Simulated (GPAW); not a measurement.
Run report: O₃, molecular dynamics

The run: molecular dynamics of O₃, SMILES O=[O+][O-]. Method and program: C09-vdW/plane waves, RKS, scalar-relativistic datasets (GPAW 26.7.0).

The geometry comes from this level: PBE0-D4/def2-TZVP.

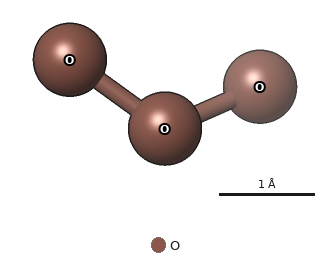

Fig. 1: The input geometry (ball-and-stick view, seen at a tilt).

**The input (run.py)**
```python
import numpy as np
from ase import units
from ase.io import read
from ase.md.nvtberendsen import NVTBerendsen
from ase.md.velocitydistribution import MaxwellBoltzmannDistribution, Stationary, ZeroRotation
from gpaw import GPAW, PW

# Geometry
atoms = read("O3.xyz")
atoms.set_cell([9.0, 9.0, 9.0])
atoms.center()

# GPAW settings
calculator = GPAW(mode=PW(600),
                  xc={"name": "C09-vdW", "backend": "libvdwxc"},
                  maxiter=100,
                  symmetry="off",
                  txt="O3.txt")
atoms.calc = calculator

rng = np.random.default_rng(591)
MaxwellBoltzmannDistribution(atoms, temperature_K=100, rng=rng)
Stationary(atoms)
ZeroRotation(atoms)
dyn = NVTBerendsen(atoms, timestep=2.0 * units.fs, temperature_K=100, taut=50 * units.fs, trajectory="md.traj", logfile="-")
dyn.run(30)
```

**File O3.xyz**
```
3

O      0.848700    -0.535900     0.409500
O     -0.228900    -0.317600    -0.159400
O     -0.619800     0.853500    -0.250100
```

Hardware: 1 thread of Arm Neoverse V2, 24 GiB of memory available, shared host.

Launched with:
```bash
python3 run.py
```

**The program's output**
```
DeprecationWarning: Use thermalize_momenta
Time[ps]      Etot[eV]     Epot[eV]     Ekin[eV]    T[K]
0.0000          -2.9944      -3.0220       0.0277    71.4
0.0020          -2.9946      -3.0374       0.0429   110.6
0.0040          -2.9955      -3.0547       0.0591   152.5
0.0060          -2.9966      -3.0607       0.0641   165.4
0.0080          -2.9972      -3.0505       0.0532   137.3
0.0100          -2.9970      -3.0294       0.0324    83.6
0.0120          -2.9960      -3.0093       0.0133    34.3
0.0140          -2.9947      -3.0003       0.0056    14.5
0.0160          -2.9938      -3.0067       0.0129    33.2
0.0180          -2.9935      -3.0240       0.0305    78.6
0.0200          -2.9939      -3.0403       0.0464   119.6
0.0220          -2.9943      -3.0451       0.0508   131.1
0.0240          -2.9941      -3.0376       0.0435   112.1
0.0260          -2.9935      -3.0277       0.0342    88.2
0.0280          -2.9932      -3.0275       0.0344    88.7
0.0300          -2.9937      -3.0388       0.0451   116.3
0.0320          -2.9948      -3.0507       0.0559   144.2
0.0340          -2.9956      -3.0508       0.0552   142.4
0.0360          -2.9957      -3.0361       0.0404   104.1
0.0380          -2.9949      -3.0142       0.0194    50.0
0.0400          -2.9934      -2.9983       0.0049    12.7
0.0420          -2.9922      -2.9982       0.0060    15.5
0.0440          -2.9916      -3.0173       0.0258    66.4
0.0460          -2.9921      -3.0450       0.0529   136.4
0.0480          -2.9935      -3.0644       0.0709   182.9
0.0500          -2.9947      -3.0633       0.0685   176.7
0.0520          -2.9949      -3.0433       0.0484   124.8
0.0540          -2.9941      -3.0205       0.0263    67.9
0.0560          -2.9934      -3.0115       0.0180    46.5
0.0580          -2.9934      -3.0193       0.0260    67.0
0.0600          -2.9936      -3.0327       0.0391   100.7
```

**Trajectory as extended XYZ (Å, eV, eV/Å), 31 frames, from step=0 to step=30**
```
3
Properties=species:S:1:pos:R:3:forces:R:3 step=0 time_fs=0.0 energy=-3.02204 temperature=71.4
O     5.2343    3.8053    4.8298    1.4605  -0.3733   0.7648
O     4.1566    4.0236    4.2609   -0.8563  -1.1916  -0.5985
O     3.7658    5.1947    4.1702   -0.5944   1.5680  -0.1636
3
Properties=species:S:1:pos:R:3:forces:R:3 step=1 time_fs=2.0 energy=-3.03745 temperature=110.6
O     5.2371    3.7997    4.8308    1.3502  -0.2129   0.7212
O     4.1607    4.0221    4.2630   -1.0467  -0.8254  -0.6645
O     3.7588    5.2018    4.1671   -0.2934   1.0412  -0.0540
3
Properties=species:S:1:pos:R:3:forces:R:3 step=2 time_fs=4.0 energy=-3.05466 temperature=152.5
O     5.2433    3.7936    4.8335    0.9359  -0.0334   0.5134
O     4.1622    4.0186    4.2634   -0.9526  -0.3196  -0.5594
O     3.7511    5.2114    4.1639    0.0245   0.3574   0.0486
3
Properties=species:S:1:pos:R:3:forces:R:3 step=3 time_fs=6.0 energy=-3.06075 temperature=165.4
O     5.2516    3.7875    4.8375    0.3390   0.1455   0.2050
O     4.1615    4.0143    4.2625   -0.6430   0.1870  -0.3358
O     3.7436    5.2218    4.1609    0.3099  -0.3306   0.1335
3
Properties=species:S:1:pos:R:3:forces:R:3 step=4 time_fs=8.0 energy=-3.05045 temperature=137.3
O     5.2607    3.7818    4.8419   -0.2805   0.3055  -0.1183
O     4.1591    4.0106    4.2609   -0.2501   0.6040  -0.0758
O     3.7368    5.2312    4.1581    0.5346  -0.9079   0.1968
3
Properties=species:S:1:pos:R:3:forces:R:3 step=5 time_fs=10.0 energy=-3.02941 temperature=83.6
O     5.2691    3.7768    4.8460   -0.8025   0.4435  -0.3911
O     4.1562    4.0083    4.2590    0.1090   0.8862   0.1513
O     3.7314    5.2385    4.1559    0.6957  -1.3207   0.2422
3
Properties=species:S:1:pos:R:3:forces:R:3 step=6 time_fs=12.0 energy=-3.00931 temperature=34.3
O     5.2755    3.7729    4.8492   -1.1590   0.5501  -0.5759
O     4.1535    4.0081    4.2575    0.3642   1.0088   0.3045
O     3.7276    5.2426    4.1542    0.7965  -1.5450   0.2741
3
Properties=species:S:1:pos:R:3:forces:R:3 step=7 time_fs=14.0 energy=-3.00033 temperature=14.5
O     5.2793    3.7702    4.8510   -1.3358   0.6280  -0.6646
O     4.1517    4.0104    4.2567    0.4960   0.9551   0.3712
O     3.7256    5.2430    4.1532    0.8399  -1.5689   0.2956
3
Properties=species:S:1:pos:R:3:forces:R:3 step=8 time_fs=16.0 energy=-3.00674 temperature=33.2
O     5.2802    3.7688    4.8514   -1.3261   0.6844  -0.6532
O     4.1509    4.0153    4.2567    0.5033   0.6991   0.3481
O     3.7256    5.2395    4.1528    0.8232  -1.3700   0.3076
3
Properties=species:S:1:pos:R:3:forces:R:3 step=9 time_fs=18.0 energy=-3.02401 temperature=78.6
O     5.2778    3.7690    4.8502   -1.1360   0.7100  -0.5462
O     4.1513    4.0221    4.2576    0.4016   0.2400   0.2436
O     3.7276    5.2325    4.1531    0.7354  -0.9370   0.3052
3
Properties=species:S:1:pos:R:3:forces:R:3 step=10 time_fs=20.0 energy=-3.04028 temperature=119.6
O     5.2726    3.7709    4.8476   -0.7943   0.6961  -0.3601
O     4.1526    4.0296    4.2591    0.2246  -0.3815   0.0804
O     3.7314    5.2231    4.1542    0.5721  -0.3006   0.2826
3
Properties=species:S:1:pos:R:3:forces:R:3 step=11 time_fs=22.0 energy=-3.04514 temperature=131.1
O     5.2656    3.7745    4.8442   -0.3453   0.6271  -0.1206
O     4.1545    4.0360    4.2608    0.0064  -1.0687  -0.1127
O     3.7365    5.2131    4.1559    0.3427   0.4524   0.2358
3
Properties=species:S:1:pos:R:3:forces:R:3 step=12 time_fs=24.0 energy=-3.03760 temperature=112.1
O     5.2577    3.7795    4.8405    0.1456   0.4945   0.1363
O     4.1565    4.0399    4.2622   -0.2250  -1.6556  -0.3025
O     3.7424    5.2042    4.1582    0.0850   1.1622   0.1689
3
Properties=species:S:1:pos:R:3:forces:R:3 step=13 time_fs=26.0 energy=-3.02770 temperature=88.2
O     5.2503    3.7857    4.8372    0.5987   0.3117   0.3664
O     4.1578    4.0398    4.2628   -0.4446  -1.9372  -0.4535
O     3.7486    5.1981    4.1609   -0.1467   1.6236   0.0899
3
Properties=species:S:1:pos:R:3:forces:R:3 step=14 time_fs=28.0 energy=-3.02754 temperature=88.7
O     5.2442    3.7927    4.8347    0.9278   0.0872   0.5235
O     4.1581    4.0350    4.2624   -0.6111  -1.7718  -0.5277
O     3.7544    5.1959    4.1638   -0.3083   1.6843   0.0070
3
Properties=species:S:1:pos:R:3:forces:R:3 step=15 time_fs=30.0 energy=-3.03878 temperature=116.3
O     5.2403    3.8000    4.8335    1.0612  -0.1559   0.5706
O     4.1569    4.0259    4.2607   -0.6595  -1.1765  -0.4911
O     3.7594    5.1978    4.1668   -0.3925   1.3358  -0.0768
3
Properties=species:S:1:pos:R:3:forces:R:3 step=16 time_fs=32.0 energy=-3.05068 temperature=144.2
O     5.2391    3.8068    4.8336    0.9643  -0.3910   0.4922
O     4.1541    4.0140    4.2578   -0.5287  -0.3314  -0.3292
O     3.7635    5.2028    4.1695   -0.4269   0.7270  -0.1609
3
Properties=species:S:1:pos:R:3:forces:R:3 step=17 time_fs=34.0 energy=-3.05084 temperature=142.4
O     5.2401    3.8126    4.8350    0.6810  -0.5916   0.3149
O     4.1501    4.0013    4.2541   -0.2311   0.5455  -0.0718
O     3.7665    5.2096    4.1719   -0.4416   0.0520  -0.2416
3
Properties=species:S:1:pos:R:3:forces:R:3 step=18 time_fs=36.0 energy=-3.03607 temperature=104.1
O     5.2427    3.8170    4.8370    0.3042  -0.7406   0.0917
O     4.1455    3.9901    4.2503    0.1530   1.2888   0.2189
O     3.7684    5.2165    4.1736   -0.4487  -0.5447  -0.3097
3
Properties=species:S:1:pos:R:3:forces:R:3 step=19 time_fs=38.0 energy=-3.01424 temperature=50.0
O     5.2461    3.8196    4.8393   -0.0619  -0.8269  -0.1193
O     4.1412    3.9819    4.2470    0.5170   1.8068   0.4750
O     3.7693    5.2221    4.1746   -0.4470  -0.9798  -0.3555
3
Properties=species:S:1:pos:R:3:forces:R:3 step=20 time_fs=40.0 energy=-2.99829 temperature=12.7
O     5.2494    3.8202    4.8414   -0.3442  -0.8431  -0.2769
O     4.1382    3.9780    4.2448    0.7805   2.0662   0.6483
O     3.7690    5.2253    4.1747   -0.4284  -1.2226  -0.3717
3
Properties=species:S:1:pos:R:3:forces:R:3 step=21 time_fs=42.0 energy=-2.99823 temperature=15.5
O     5.2522    3.8188    4.8429   -0.5115  -0.7843  -0.3631
O     4.1368    3.9790    4.2440    0.9077   2.0520   0.7173
O     3.7677    5.2258    4.1740   -0.3889  -1.2665  -0.3547
3
Properties=species:S:1:pos:R:3:forces:R:3 step=22 time_fs=44.0 energy=-3.01733 temperature=66.4
O     5.2539    3.8152    4.8437   -0.5330  -0.6479  -0.3605
O     4.1376    3.9852    4.2449    0.8705   1.7309   0.6627
O     3.7652    5.2232    4.1722   -0.3297  -1.0805  -0.3021
3
Properties=species:S:1:pos:R:3:forces:R:3 step=23 time_fs=46.0 energy=-3.04501 temperature=136.4
O     5.2543    3.8100    4.8437   -0.4095  -0.4537  -0.2717
O     4.1404    3.9957    4.2475    0.6859   1.1214   0.4958
O     3.7619    5.2179    4.1697   -0.2679  -0.6623  -0.2233
3
Properties=species:S:1:pos:R:3:forces:R:3 step=24 time_fs=48.0 energy=-3.06445 temperature=182.9
O     5.2537    3.8038    4.8429   -0.1742  -0.2229  -0.1168
O     4.1449    4.0088    4.2513    0.4022   0.2751   0.2486
O     3.7580    5.2110    4.1667   -0.2194  -0.0445  -0.1299
3
Properties=species:S:1:pos:R:3:forces:R:3 step=25 time_fs=50.0 energy=-3.06325 temperature=176.7
O     5.2528    3.7970    4.8419    0.1159   0.0173   0.0697
O     4.1504    4.0225    4.2556    0.0793  -0.6845  -0.0329
O     3.7535    5.2041    4.1634   -0.1870   0.6717  -0.0341
3
Properties=species:S:1:pos:R:3:forces:R:3 step=26 time_fs=52.0 energy=-3.04328 temperature=124.8
O     5.2521    3.7904    4.8411    0.3854   0.2409   0.2435
O     4.1559    4.0344    4.2598   -0.2282  -1.5530  -0.2970
O     3.7487    5.1988    4.1600   -0.1499   1.3122   0.0565
3
Properties=species:S:1:pos:R:3:forces:R:3 step=27 time_fs=54.0 energy=-3.02047 temperature=67.9
O     5.2523    3.7844    4.8409    0.5574   0.4339   0.3600
O     4.1609    4.0425    4.2632   -0.4849  -2.0976  -0.4990
O     3.7435    5.1967    4.1568   -0.0665   1.6621   0.1418
3
Properties=species:S:1:pos:R:3:forces:R:3 step=28 time_fs=56.0 energy=-3.01147 temperature=46.5
O     5.2539    3.7793    4.8415    0.5764   0.5829   0.3869
O     4.1648    4.0456    4.2655   -0.6654  -2.1700  -0.6081
O     3.7380    5.1987    4.1539    0.0932   1.5863   0.2234
3
Properties=species:S:1:pos:R:3:forces:R:3 step=29 time_fs=58.0 energy=-3.01934 temperature=67.0
O     5.2569    3.7756    4.8431    0.4235   0.6858   0.3128
O     4.1671    4.0435    4.2664   -0.7356  -1.7871  -0.6067
O     3.7327    5.2045    4.1514    0.3151   1.1096   0.2961
3
Properties=species:S:1:pos:R:3:forces:R:3 step=30 time_fs=60.0 energy=-3.03269 temperature=100.7
O     5.2609    3.7735    4.8454    0.1289   0.7291   0.1537
O     4.1676    4.0370    4.2658   -0.6686  -1.1189  -0.4973
O     3.7281    5.2131    4.1497    0.5417   0.4022   0.3459
```

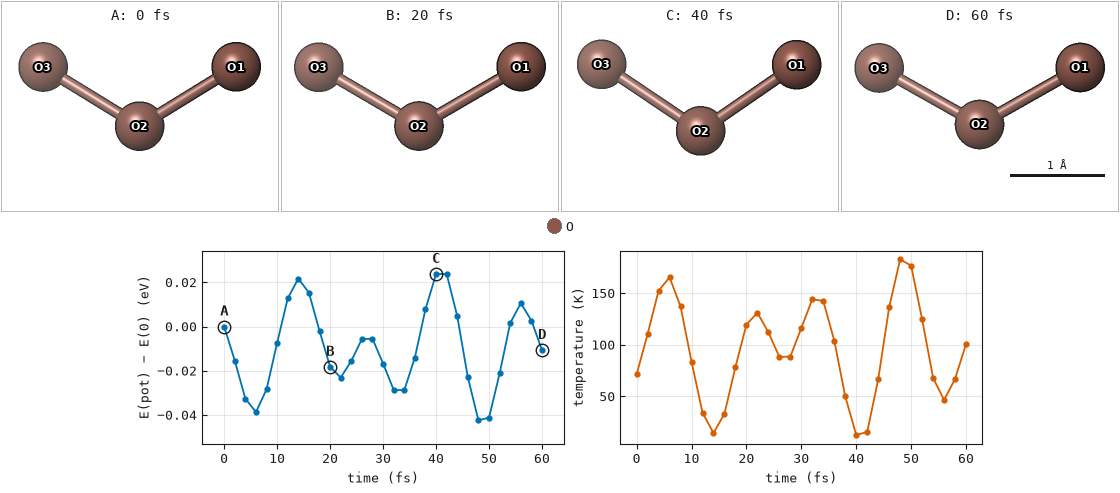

Fig. 2: Frames of the molecular dynamics (ball-and-stick, seen at a tilt) above the curves, on which the letters mark them. The trajectory kept here has 31 frames over 60 fs. The temperature starts at 71 K, ranges from 13 to 183 K and averages 97 K over the second half. The potential energy ends 0.011 eV below its first value. After an unweighted best fit of the last frame on the first, the root-mean-square displacement is 0.04 Å.

**Key numbers**

| quantity | value |
| --- | --- |
| outcome | finished |
| mean temperature over the second half | 97 K |
| trajectory | 31 frames kept, 60 fs |
| wall time | 7.2 min |
| peak memory | 0.67 GiB |

So short a trajectory is not equilibrated.
